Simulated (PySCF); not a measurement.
## Electronic structure of C4H11NSi (SMILES C/C=N\[SiH](C)C) in real space

```json
{"atom": "C", "x (Å)": "2.6859", "y (Å)": "0.3424", "z (Å)": "0.3620"}
{"atom": "C", "x (Å)": "1.8297", "y (Å)": "-0.5220", "z (Å)": "-0.5032"}
{"atom": "N", "x (Å)": "0.5828", "y (Å)": "-0.5649", "z (Å)": "-0.5554"}
{"atom": "Si", "x (Å)": "-0.7484", "y (Å)": "0.2140", "z (Å)": "0.2063"}
{"atom": "C", "x (Å)": "-1.7327", "y (Å)": "-1.2035", "z (Å)": "0.9967"}
{"atom": "C", "x (Å)": "-1.7098", "y (Å)": "1.0099", "z (Å)": "-1.2239"}
{"atom": "H", "x (Å)": "3.3192", "y (Å)": "-0.2852", "z (Å)": "0.9875"}
{"atom": "H", "x (Å)": "2.0755", "y (Å)": "0.9858", "z (Å)": "0.9879"}
{"atom": "H", "x (Å)": "3.3389", "y (Å)": "0.9494", "z (Å)": "-0.2635"}
{"atom": "H", "x (Å)": "2.3850", "y (Å)": "-1.1939", "z (Å)": "-1.1644"}
{"atom": "H", "x (Å)": "-0.4930", "y (Å)": "1.2451", "z (Å)": "1.2364"}
{"atom": "H", "x (Å)": "-1.1939", "y (Å)": "-1.6462", "z (Å)": "1.8283"}
{"atom": "H", "x (Å)": "-1.9308", "y (Å)": "-1.9903", "z (Å)": "0.2762"}
{"atom": "H", "x (Å)": "-2.6864", "y (Å)": "-0.8483", "z (Å)": "1.3729"}
{"atom": "H", "x (Å)": "-1.1574", "y (Å)": "1.8337", "z (Å)": "-1.6646"}
{"atom": "H", "x (Å)": "-1.9085", "y (Å)": "0.2884", "z (Å)": "-2.0097"}
{"atom": "H", "x (Å)": "-2.6630", "y (Å)": "1.3975", "z (Å)": "-0.8794"}
```

Geometry: GFN2-xTB.

The calculation used PBE0/pcSseg-1, SCF density, gas phase, non-relativistic (PySCF).

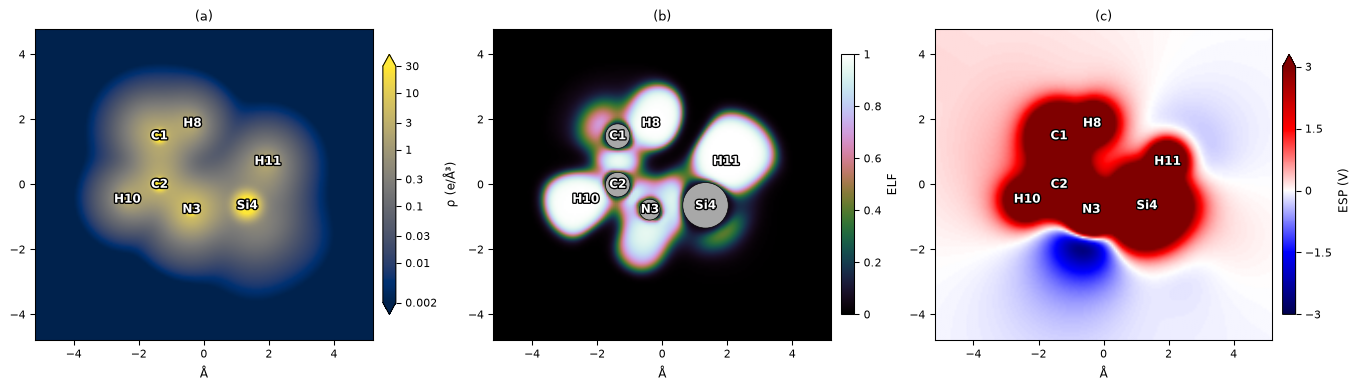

Figure 1. (a) total electron density; (b) electron localisation function; (c) molecular electrostatic potential on the plane of atoms C2, C1 and H8. Grey discs cover the atomic cores in the ELF map.

Question: What do the fields say about this system?

Answer:
- The section cuts through C, N, Si and H sites.
- C–N (1.25 Å): ρ is about 2.8 e/Å³ halfway; the ELF peaks at about 0.90 between the atoms (a multiple bond).
- C–C (1.49 Å): the density is about 1.8 e/Å³ at the midpoint; the ELF peaks at about 0.95 between the atoms, as expected for a shared electron pair.
- Si–N (1.72 Å): ρ at the midpoint is about 1.1 e/Å³; the ELF peaks at about 0.90 between the atoms, as expected for a shared but strongly polarised pair.
- C–H (1.09 Å): the density is about 2 e/Å³ at the midpoint; the ELF climbs to about 1 towards the hydrogen, as it does in any bond to H; an ordinary covalent bond to hydrogen.
- Si–H (1.48 Å): the density is about 0.79 e/Å³ at the midpoint; the ELF climbs to about 1 towards the hydrogen.
- The ELF also peaks beside N3, away from the bonds: lone-pair regions.
- In this plane, outside the dense part of the molecule, the potential is most negative (−2.6 V) near N3.

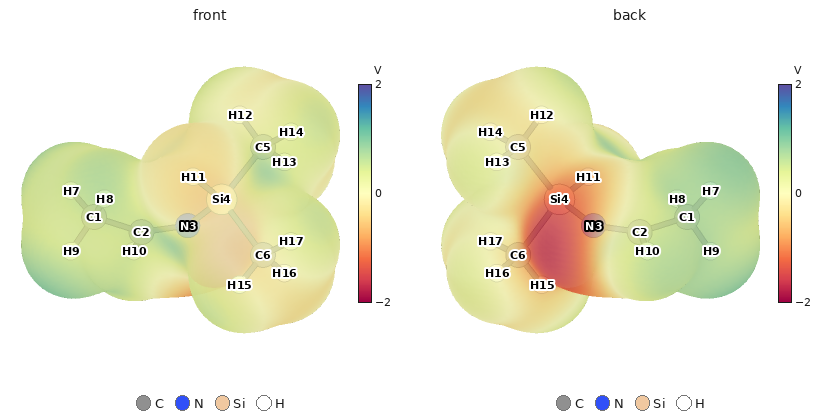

Figure 2. The molecular electrostatic potential painted on the density surface at 0.002 e/bohr³, seen from the front and from behind; the colour scale runs from red (negative) to blue (positive).

Question: Describe the electrostatic potential map.

Answer: The most negative region (about −1.7 V) lies over N3, the most positive (about +0.9 V) over H7 and H9. N3 is a likely acceptor of a hydrogen bond.

Question: How polar is the molecule by this calculation?

Answer: Its dipole moment is 1.59 D.

The PBE0/pcSseg-1 NMR shielding run behind this (17 atoms in its input) took 34 s of wall time on one thread of Arm Neoverse V1, with a peak memory of 0.74 GiB. The host was shared, so the time is rough.
